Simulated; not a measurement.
# The stack of 1T-SnSe2 under Ga2Se2, shifted by two thirds of the diagonal between two gates

Aim: screening and gap of the neutral stack of 1T-SnSe2 under Ga2Se2, shifted by two thirds of the diagonal between oppositely charged gates.

Program: an electronic-structure code. Level of theory: plane-wave DFT, PBE-D3(BJ), built-in PAW, in the first sound run; inputs show where later runs differ. Results are calculated unless marked as measured.

## 1. Starting point

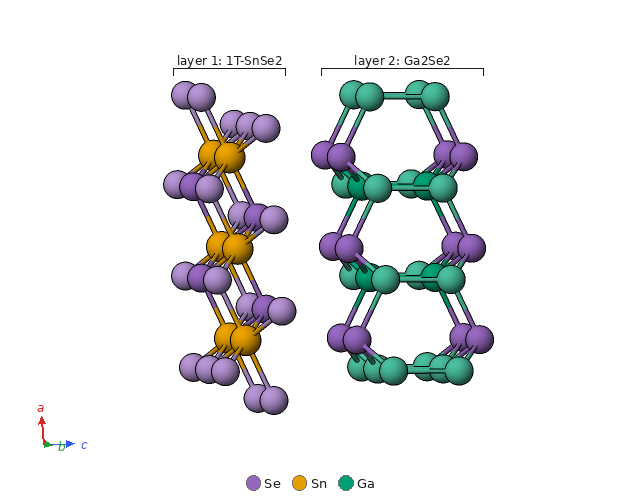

The starting structure, seen from the side, with the c axis across the page (selenium purple, tin orange, gallium teal). 2×1×1 cells are drawn. Some periodic images of atoms are drawn too.

The cell holds 7 atoms: 4 Se, 1 Sn and 2 Ga. Its edges and angles: a = 3.846 Å, b = 3.846 Å, c = 50.580 Å, α = 90.0°, β = 90.0°, γ = 120.0°. Regions: layer 1: 1T-SnSe2, 3 atoms (2 Se and 1 Sn); layer 2: Ga2Se2, 4 atoms (2 Se and 2 Ga). Vacuum lies along c.

## 2. Relaxing the slab

The starting cell is a guess, so the in-plane lattice and the atoms are relaxed first, with the slab cut off from its images along the normal.

The input, input.yaml:

```yaml
crystal:
  lattice:
    - [3.846, 0.0, 0.0]
    - [-1.923, 3.330733703, 0.0]
    - [0.0, 0.0, 50.5795940217]
  atoms:
    - { symbol: Se, position: [0.6666666667, 0.3333333333, 0.4033247082] }
    - { symbol: Sn, position: [0.0, 0.0, 0.4241877567] }
    - { symbol: Se, position: [0.3333333333, 0.6666666667, 0.4450508051] }
    - { symbol: Se, position: [0.0, 0.0, 0.5063403442] }
    - { symbol: Ga, position: [0.6666666667, 0.3333333333, 0.5273874187] }
    - { symbol: Ga, position: [0.6666666667, 0.3333333333, 0.5756282172] }
    - { symbol: Se, position: [0.0, 0.0, 0.5966752918] }
  periodic: [true, true, false]
kpoints:
  mp_grid: { grid: [12, 12, 1] }
hamiltonian:
  xc: pbe
  dispersion: d3bj
scf:
  occupations: { method: fermi_dirac, width: 0.05 }
  convergence: { dr2_threshold: 1.0e-09 }
relax:
  f_tol: 0.004
  max_steps: 90
  cell: {}
output:
  write_potential: true
  write_density: true
  volumetric_format: npy
```

Started as:

```bash
dft run input.yaml --threads 4 --pin off --max-ram 12288MiB --backend cpu --events-out ev --progress --plain --runs-dir out
```

Numbers of over 12 decimals in the logs are rounded to 6 here.

Log:

```text
Warning: relax.cell: scf.convergence.dr2_threshold = 1e-9 eV is looser than the 1.78921814224e-10 eV advised for a relaxation that steers and ends on the stress (1e-10 eV for each atom of the cell: 7, times the square of relax.cell.stress_2d_tol = 0.05 N/m over 19.8 Å (the atoms' height at the walk's start and 5 Å past either face), 2.528e-2 GPa, over a crystal's default 0.05). What an SCF threshold leaves in a stress goes as its square root, and in the free energy as the threshold itself, and one threshold admits the most on a small cell: [figures from the program's tests cut] Set scf.convergence.dr2_threshold to 1.78921814224e-10 eV or tighter. [rest of the remark cut]
Engine: dft, aarch64-unknown-linux-gnu
Pseudopotentials: kind: paw
Pseudopotential: Se, paw, valence charge 16, recommended cutoff 420 eV (normal), Se.paw
Pseudopotential: Sn, paw, valence charge 14, recommended cutoff 420 eV (normal), Sn.paw
Pseudopotential: Ga, paw, valence charge 13, recommended cutoff 420 eV (normal), Ga.paw
Functional definition: PBE
  parameter kappa = 0.804
  parameter beta = 0.066725
  exchange = pbe_x(kappa = kappa, mu = beta*pi^2/3)
  correlation = pbe_c(beta = beta)
Crystal: 7 atoms, lattice volume = 647.925 Å³
Basis set: ecut = 420 eV, 12625 PW (Γ), exchange–correlation on 54×54×720 points (8 copies of the dense FFT grid, shifted against one another)
Bands: 63, of which v1, the nominal top of the filled ones, is band 52 counted from 1 (51 counted from 0)
Symmetry: 6 space group operations
Space group: P3m1 (ITA 156), of the structure as read, at distance tolerance 8.7e-5 Å
k-points: 19 of 144 (time reversal used)
Non-local potential: Se, projectors of the file, l = 0: 2, l = 1: 2, l = 2: 3, l = 3: 1
Non-local potential: Sn, projectors of the file, l = 0: 2, l = 1: 2, l = 2: 2, l = 3: 2
Non-local potential: Ga, projectors of the file, l = 0: 2, l = 1: 2, l = 2: 3, l = 3: 1
PAW form: soft (Blöchl's): semilocal exchange-correlation on the pseudo side does not see the compensation charge
PAW one-centre angular grid: Se, 590 points (default); XC on 64 Gauss nodes
PAW one-centre angular grid: Sn, 590 points (default); XC on 64 Gauss nodes
PAW one-centre angular grid: Ga, 590 points (default); XC on 64 Gauss nodes
Initial density: superposition of atomic densities (neutral atoms: chi_scale 0, normalization atom), corrected by the library's trained network
Initial wavefunctions: pseudopotential atomic-orbital guess
Functional: x = pbe(κ = 0.804, μ = 0.219515), c = pbe(β = 0.066725)
SCF iter   1: F=—  HF=-35468.814770 eV  |F-HF|=—  |Δ(HF+E_count)|=         —  Δρ=1.43e-3  dr2=2.23e-2  ethr=1.77e-3  ⟨swp⟩=15.3  Hψ=7018  notcnv=0  defer=25
preconditioner: auto → Resta (q_TF=auto, 2.011 Å⁻¹)  ε∞=1.6  [insulator: Δε(μ)=0.599 eV  Ē_g=15.630 eV  σ=0.050 eV  W_gap=0.99  n_scr=98 (ndim 8)  ℏωp=11.7 eV  f_vac=0.736  D(μ)=0.00/eV (n_scr^D=0)  ε∞_Penn≈1.6  vacuum switching on, ρ_ref=1.8e-2 e/Å³]
SCF iter   2: F=—  HF=-35468.810287 eV  |F-HF|=—  |Δ(HF+E_count)|=   4.48e-3  Δρ=6.78e-4  dr2=1.69e-2  ethr=2.15e-5  ⟨swp⟩=4.3  Hψ=3205  notcnv=0  defer=94
SCF iter   3: F=—  HF=-35468.810560 eV  |F-HF|=—  |Δ(HF+E_count)|=   2.73e-4  Δρ=4.78e-4  dr2=1.81e-2  ethr=1.62e-5  ⟨swp⟩=2.7  Hψ=1411  notcnv=0  defer=94
SCF iter   4: F=—  HF=-35468.808879 eV  |F-HF|=—  |Δ(HF+E_count)|=   1.68e-3  Δρ=2.06e-4  dr2=4.17e-4  ethr=1.62e-5  ⟨swp⟩=2.9  Hψ=1402  notcnv=0  defer=94
SCF iter   5: F=—  HF=-35468.808981 eV  |F-HF|=—  |Δ(HF+E_count)|=   1.02e-4  Δρ=1.14e-4  dr2=1.33e-4  ethr=4.00e-7  ⟨swp⟩=3.2  Hψ=2268  notcnv=0  defer=77
SCF iter   6: F=—  HF=-35468.809016 eV  |F-HF|=—  |Δ(HF+E_count)|=   3.47e-5  Δρ=5.52e-5  dr2=3.85e-5  ethr=1.28e-7  ⟨swp⟩=3.3  Hψ=1961  notcnv=0  defer=77
SCF iter   7: F=—  HF=-35468.809017 eV  |F-HF|=—  |Δ(HF+E_count)|=   1.45e-6  Δρ=2.27e-5  dr2=2.59e-6  ethr=3.71e-8  ⟨swp⟩=2.9  Hψ=1495  notcnv=0  defer=77
SCF iter   8: F=—  HF=-35468.809035 eV  |F-HF|=—  |Δ(HF+E_count)|=   1.83e-5  Δρ=9.43e-6  dr2=4.20e-7  ethr=2.49e-9  ⟨swp⟩=3.1  Hψ=2285  notcnv=0  defer=77
SCF iter   9: F=—  HF=-35468.809036 eV  |F-HF|=—  |Δ(HF+E_count)|=   2.89e-7  Δρ=3.02e-6  dr2=4.51e-8  ethr=4.04e-10  ⟨swp⟩=2.9  Hψ=2306  notcnv=0  defer=77
SCF iter  10: F=—  HF=-35468.809036 eV  |F-HF|=—  |Δ(HF+E_count)|=   8.53e-8  Δρ=9.18e-7  dr2=5.02e-9  ethr=4.33e-11  ⟨swp⟩=3.1  Hψ=2330  notcnv=0  defer=77
SCF iter  11: F=-35468.809036 eV  HF=-35468.809036 eV  |F-HF|=4.33e-9  |Δ(HF+E_count)|=   1.75e-8  Δρ=3.15e-7  dr2=5.84e-10  ethr=1.00e-12  ⟨swp⟩=12.7  Hψ=8913  notcnv=0
SCF 1 converged in 11 iterations: F = -35468.809036 eV  dr2 = 5.84e-10
  greatest PAW one-centre occupation: 1.000 electrons in one spin orbital (limit 2), on the Se atom at site 2 (counted from 0), in its partial waves of l = 2
relax step   1: F+E_penalty+E_count = -35468.80903566 eV  Δ(F+E_penalty+E_count) = +0.000e0 eV  max|allowed force component| = 5.465e0 eV/Å  Δτ_max = 0.0000 Å  P = +19.266 N/m  Ω = 647.925 Å³  fix = [c, alpha, beta]  reactions: c +0.000 N/m  (11 SCF iters, accepted)
Crystal: 7 atoms, lattice volume = 656.256 Å³
Basis set: ecut = 420 eV, 12961 PW (Γ), exchange–correlation on 54×54×720 points (8 copies of the dense FFT grid, shifted against one another)
Initial density: handed on by an earlier stage of this run
Initial wavefunctions: those handed on with the density
iter 1 solved again at ethr=7.74e-5 eV; its pass at ethr=3.10e-3 eV (dr2=8.05e-2 eV) is discarded
SCF iter   1: F=—  HF=-35470.666761 eV  |F-HF|=—  |Δ(HF+E_count)|=         —  Δρ=3.25e-3  dr2=7.85e-2  ethr=7.74e-5  ⟨swp⟩=4.9  Hψ=6870  notcnv=0  defer=2
preconditioner: auto → Resta (q_TF=auto, 2.007 Å⁻¹)  ε∞=1.6  [insulator: Δε(μ)=0.676 eV  Ē_g=15.389 eV  σ=0.050 eV  W_gap=1.00  n_scr=98 (ndim 8)  ℏωp=11.6 eV  f_vac=0.733  D(μ)=0.00/eV (n_scr^D=0)  ε∞_Penn≈1.6  vacuum switching on, ρ_ref=1.7e-2 e/Å³]
SCF iter   2: F=—  HF=-35470.649834 eV  |F-HF|=—  |Δ(HF+E_count)|=   1.69e-2  Δρ=1.53e-3  dr2=2.18e-2  ethr=7.55e-5  ⟨swp⟩=4.7  Hψ=2389  notcnv=0  defer=13
SCF iter   3: F=—  HF=-35470.654696 eV  |F-HF|=—  |Δ(HF+E_count)|=   4.86e-3  Δρ=1.01e-3  dr2=7.45e-2  ethr=2.09e-5  ⟨swp⟩=3.6  Hψ=1917  notcnv=0  defer=79  recentre
SCF iter   4: F=—  HF=-35470.647727 eV  |F-HF|=—  |Δ(HF+E_count)|=   6.97e-3  Δρ=5.36e-4  dr2=3.38e-3  ethr=2.09e-5  ⟨swp⟩=3.4  Hψ=1627  notcnv=0  defer=79
SCF iter   5: F=—  HF=-35470.647735 eV  |F-HF|=—  |Δ(HF+E_count)|=   7.44e-6  Δρ=1.32e-4  dr2=9.48e-5  ethr=3.25e-6  ⟨swp⟩=2.5  Hψ=2028  notcnv=0  defer=65
[...]
relax step   4: F+E_penalty+E_count = -35471.74908837 eV  Δ(F+E_penalty+E_count) = -2.342e-1 eV  max|allowed force component| = 2.076e-1 eV/Å  Δτ_max = 0.1982 Å  P = -0.484 N/m  Ω = 645.002 Å³  energy of the carried Pulay correction = +2.231e-4 eV  fix = [c, alpha, beta]  reactions: c -0.000 N/m  (11 SCF iters, accepted)
[...]
relax step   5: F+E_penalty+E_count = -35471.79761184 eV  Δ(F+E_penalty+E_count) = -4.852e-2 eV  max|allowed force component| = 8.622e-2 eV/Å  Δτ_max = 0.1916 Å  P = -0.775 N/m  Ω = 641.002 Å³  energy of the carried Pulay correction = +5.301e-4 eV  fix = [c, alpha, beta]  reactions: c -0.000 N/m  (11 SCF iters, accepted)
[...]
relax step   6: F+E_penalty+E_count = -35471.80722703 eV  Δ(F+E_penalty+E_count) = -9.615e-3 eV  max|allowed force component| = 1.062e-1 eV/Å  Δτ_max = 0.0952 Å  P = -0.160 N/m  Ω = 632.537 Å³  energy of the carried Pulay correction = +1.186e-3 eV  fix = [c, alpha, beta]  reactions: c -0.000 N/m  (13 SCF iters, accepted)
[...]
relax step   7: F+E_penalty+E_count = -35471.80950004 eV  Δ(F+E_penalty+E_count) = -2.273e-3 eV  max|allowed force component| = 2.254e-2 eV/Å  Δτ_max = 0.0384 Å  P = -0.098 N/m  Ω = 633.062 Å³  energy of the carried Pulay correction = +1.145e-3 eV  fix = [c, alpha, beta]  reactions: c -0.000 N/m  (10 SCF iters, accepted)
[...]
relax step   8: F+E_penalty+E_count = -35471.80965885 eV  Δ(F+E_penalty+E_count) = -1.588e-4 eV  max|allowed force component| = 4.885e-3 eV/Å  Δτ_max = 0.0061 Å  P = +0.014 N/m  Ω = 632.395 Å³  energy of the carried Pulay correction = +1.197e-3 eV  fix = [c, alpha, beta]  reactions: c +0.000 N/m  (9 SCF iters, accepted)
[...]
relax step   9: F+E_penalty+E_count = -35471.80965896 eV  Δ(F+E_penalty+E_count) = -1.143e-7 eV  max|allowed force component| = 2.501e-4 eV/Å  Δτ_max = 0.0016 Å  P = +0.000 N/m  Ω = 632.443 Å³  energy of the carried Pulay correction = +1.193e-3 eV  fix = [c, alpha, beta]  reactions: c +0.000 N/m  (7 SCF iters, accepted)
Initial wavefunctions: pseudopotential atomic-orbital guess (no wavefunctions were taken with the density)
iter 1 solved again at ethr=6.70e-7 eV; its pass at ethr=3.10e-3 eV (dr2=6.96e-4 eV) is discarded
SCF iter   1: F=—  HF=-35471.808827 eV  |F-HF|=—  |Δ(HF+E_count)|=         —  Δρ=1.20e-5  dr2=2.38e-7  ethr=6.70e-7  ⟨swp⟩=5.1  Hψ=10524  notcnv=0
eigensolver tolerance schedule: the retry pair's looser diagonalisation over-reported the residual by 2931.41 of it (diagonalisation noise at 1.73 of the residual, at the tolerance the schedule requests for it); recorded, not acted on — ethr = c·dr2/N_el stays at c = 1.0e-1
SCF iter   2: F=—  HF=-35471.808837 eV  |F-HF|=—  |Δ(HF+E_count)|=   9.24e-6  Δρ=9.96e-6  dr2=2.67e-7  ethr=2.28e-10  ⟨swp⟩=5.3  Hψ=4034  notcnv=0
SCF iter   3: F=—  HF=-35471.808837 eV  |F-HF|=—  |Δ(HF+E_count)|=   8.23e-8  Δρ=2.66e-6  dr2=1.07e-7  ethr=2.28e-10  ⟨swp⟩=2.1  Hψ=1780  notcnv=0
SCF iter   4: F=—  HF=-35471.808837 eV  |F-HF|=—  |Δ(HF+E_count)|=   4.05e-8  Δρ=2.38e-6  dr2=5.18e-7  ethr=1.03e-10  ⟨swp⟩=3.0  Hψ=1877  notcnv=0  recentre
SCF iter   5: F=—  HF=-35471.808837 eV  |F-HF|=—  |Δ(HF+E_count)|=   4.73e-8  Δρ=7.08e-7  dr2=8.73e-9  ethr=1.03e-10  ⟨swp⟩=2.2  Hψ=1395  notcnv=0
SCF iter   6: F=—  HF=-35471.808837 eV  |F-HF|=—  |Δ(HF+E_count)|=  2.98e-10  Δρ=2.87e-7  dr2=2.07e-9  ethr=8.40e-12  ⟨swp⟩=2.4  Hψ=1813  notcnv=0
SCF iter   7: F=-35471.808837 eV  HF=-35471.808837 eV  |F-HF|=2.40e-10  |Δ(HF+E_count)|=  3.64e-10  Δρ=1.52e-7  dr2=2.11e-10  ethr=1.00e-12  ⟨swp⟩=14.8  Hψ=8374  notcnv=0
SCF 10 converged in 7 iterations: F = -35471.808837 eV  dr2 = 2.11e-10
relax step  10: F+E_penalty+E_count = -35471.80883669 eV  Δ(F+E_penalty+E_count) = +8.223e-4 eV  max|allowed force component| = 4.256e-4 eV/Å  Δτ_max = 0.0000 Å  P = -0.019 N/m  Ω = 632.443 Å³  fix = [c, alpha, beta]  reactions: c -0.000 N/m  stress off target by 1.86e-2 N/m on what of the cell is left free  SCF on the basis re-selected at this cell (its energy is not comparable with the rows above)  (7 SCF iters)
basis re-selected at this cell: Δ(F+E_penalty+E_count) = +8.223e-4 eV, ΔP = -0.019 N/m vs the last step (what re-selecting the basis moved, of the pressure what is left beyond the Pulay correction that the steps carried, after the strain that the cell walked since its last selection, with what the two solves' SCF thresholds leave and, on support functions, any second-order correction that the steps lacked; it is no m [...]
SCF converged after 7 iterations
Free energy (F): -35471.808837 eV
Harris-Foulkes:  -35471.808837 eV  (|F-HF|=2.40e-10)
Internal energy: -35471.808205 eV  (E = F + TS)
E sigma→0 (E₀):  -35471.808521 eV
Entropy (-TS):   -0.000632 eV (-0.090 meV/atom)
Fermi energy:    -5.371926 eV
--- Per-component energies (eV) ---
  E_band       = -3148.129616
  E_kinetic    = 891.691510
  E_local      = -651388.344695  (includes V_loc(G=0)·N_el)
  E_nonlocal   = -1564.667353
  E_hartree    = 324912.233010
  E_xc         = -935.565299
  E_vxc        = -602.359977  (∫ρ·V_xc dr)
  E_paw        = -15763.685053  (= ΣΔE_a)
  E_vpaw       = -308.915875  (= ΣTr[D̂ρ^β])
  E_aug_tail   = -0.002610  (compensation charges beyond the density's cutoff)
  E_ewald      = 308378.460430
  E_disp       = -1.928145  (pairwise vdW)
  E_smearing   = -0.000632  (= −TS)
  E_closure    = -0.000000  (closes the sum)
  Σ components = -35471.808837   (vs F -35471.808837, Δ=0.00e0)
--- Forces (eV/Å), atoms counted from 1 ---
  atom   1  Se     0.00000000    -0.00000000    -0.00042540
  atom   2  Sn    -0.00000000    -0.00000000    -0.00012829
  atom   3  Se     0.00000000     0.00000000     0.00009623
  atom   4  Se     0.00000000     0.00000000     0.00015329
  atom   5  Ga     0.00000000    -0.00000000    -0.00004278
  atom   6  Ga     0.00000000    -0.00000000     0.00021050
  atom   7  Se     0.00000000     0.00000000     0.00013815
  max |Σ_I F_I| component: 1.70e-6 eV/Å
--- 2D stress c σ (N/m, compression-positive) ---
       -0.018645      -0.000000      -0.000000
       -0.000000      -0.018645      -0.000000
       -0.000000      -0.000000      -0.000000
  P = ½ c Tr σ = -0.0186 N/m
--- Band table (eV; the first three rows and the last of 19) ---
  k-point 0: bands = [... 48 lower, -6.3188, -5.9732, -5.9732, -5.7979, -4.2942, -3.5928, -2.9618, -2.7056, ... 7 higher]
  k-point 1: bands = [... 48 lower, -6.4389, -6.3763, -5.9147, -5.6589, -3.8511, -3.2831, -2.5396, -2.2744, ... 7 higher]
  k-point 2: bands = [... 48 lower, -6.8427, -6.6961, -5.9259, -5.6746, -3.6295, -2.8524, -2.5193, -1.8993, ... 7 higher]
  k-point 18: bands = [... 48 lower, -7.4036, -7.2486, -6.8992, -6.8529, -4.1159, -3.1926, -2.5594, -1.1505, ... 7 higher]
  the weakly bound empty levels are not read free of the cell's end (no_gap_told)
--- Relaxed structure (9 steps of the walk, 9 accepted, 1 SCFs on fresh bases) ---
  F+E_penalty+E_count = -35471.80883669 eV   max|allowed force component| = 4.256e-4 eV/Å   (the final SCF, on the basis selected at the relaxed cell)
  cell:  # Å, volume = 632.4427 Å³
    - [3.799773, 0.0, 0]
    - [-1.899886, 3.290700, 0]
    - [0, 0, 50.5795940217]
  atoms:
    - { symbol: Se, position: [0.666667, 0.333333, 0.385601] }
    - { symbol: Sn, position: [-4.7203359892723287e-17, -4.2294210461294955e-17, 0.417360] }
    - { symbol: Se, position: [0.333333, 0.666667, 0.449122] }
    - { symbol: Se, position: [-4.720335989272344e-17, -4.229421046129527e-17, 0.509426] }
    - { symbol: Ga, position: [0.666667, 0.333333, 0.532423] }
    - { symbol: Ga, position: [0.666667, 0.333333, 0.580790] }
    - { symbol: Se, position: [-4.720335989272344e-17, -4.229421046129527e-17, 0.603872] }
```

Wall time 3.1 min (4 threads of Arm Neoverse V2, shared host); peak memory 1.5 GiB; 12 min of CPU time.

Step by step:

```
step  energy less that of the first step (eV)  largest force component (eV/Å)  volume (Å³)
   1                                   0.0000                          5.4652       647.92
   2                                  -1.8387                          3.2942       656.26
   3                                  -2.7059                          1.4804       654.44
   4                                  -2.9401                          0.2076       645.00
   5                                  -2.9886                          0.0862       641.00
   6                                  -2.9982                          0.1062       632.54
   7                                  -3.0005                          0.0225       633.06
   8                                  -3.0006                          0.0049       632.39
   9                                  -3.0006                          0.0003       632.44
 10*                                  -2.9998                          0.0004       632.44
```

Relaxation steps marked * repeat the geometry before them on a plane-wave basis chosen anew for their cell, so energy and pressure can jump there.

The run keeps the 6 symmetry operations that it works with, so distortions that break them were not tested.

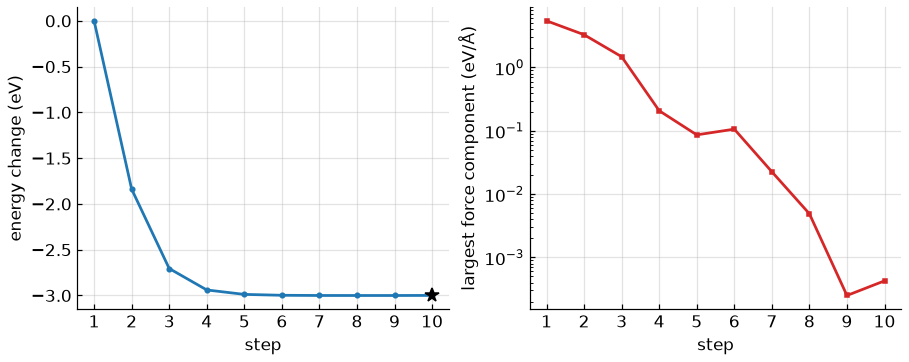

Energy and largest force along the relaxation. Stars mark steps on a basis chosen anew.

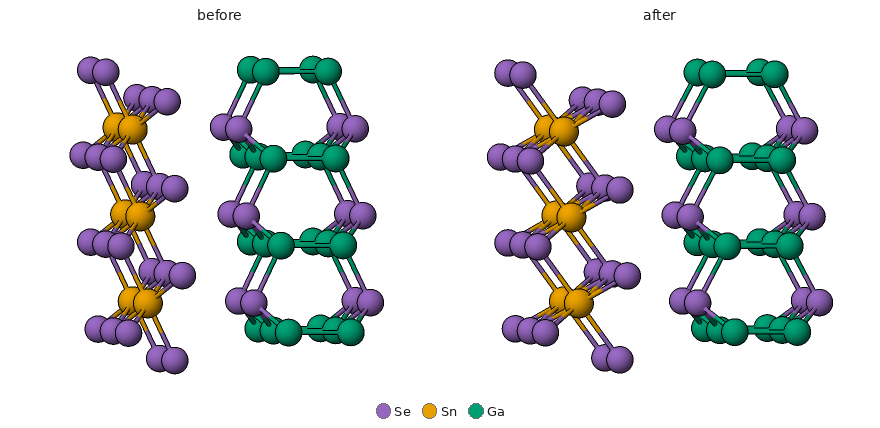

The structure before and after the relaxation, drawn at the same scale.

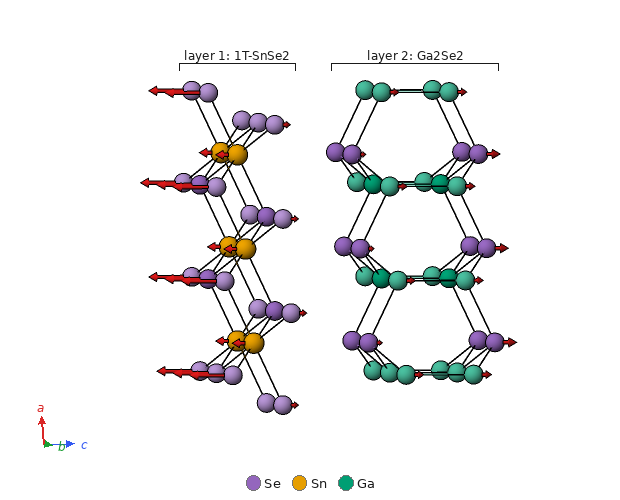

Displacements in the relaxation, exaggerated, measured against the changing cell; the longest in the cell stands for 0.90 Å. 2×1×1 cells are drawn. Some periodic images of atoms are drawn too.

| cell as run | before | after | change |
| --- | --- | --- | --- |
| a (Å) | 3.846 | 3.800 | -1.2 % |
| b (Å) | 3.846 | 3.800 | -1.2 % |

The atoms that moved most (Å, along periodic axes as changes of fractional coordinates times the final cell, across vacuum about the mean position):

| atom | dx | dy | dz | length |
| --- | --- | --- | --- | --- |
| Se1 | 0.000 | 0.000 | -0.896 | 0.896 |
| Se7 | 0.000 | 0.000 | 0.364 | 0.364 |
| Sn2 | 0.000 | 0.000 | -0.345 | 0.345 |
| Ga6 | 0.000 | 0.000 | 0.261 | 0.261 |
| Ga5 | 0.000 | 0.000 | 0.255 | 0.255 |
| Se3 | 0.000 | 0.000 | 0.206 | 0.206 |
| Se4 | 0.000 | 0.000 | 0.156 | 0.156 |

Numbers from this step:

```yaml
energy_at_zero_smearing: -35471.8085 eV
```

The lattice constant a goes from 3.846 to 3.800 Å.

[end of part 1 of 4]

[Logs are printed without paths, hosts, clocks, repeated set-up lines and the standing remarks that a program may print on its own settings, such as how far it seeks lower states.]

[Hosts, paths, dates, database ids (printed as entryN), source tags and the programs' standing remarks are cut or masked in the printed files.]

[Maps of the electrostatic potential energy from the program leave out the sawtooth potential of an applied field or a dipole correction, so their vacuum need not be flat; planar profiles and work functions include it.]
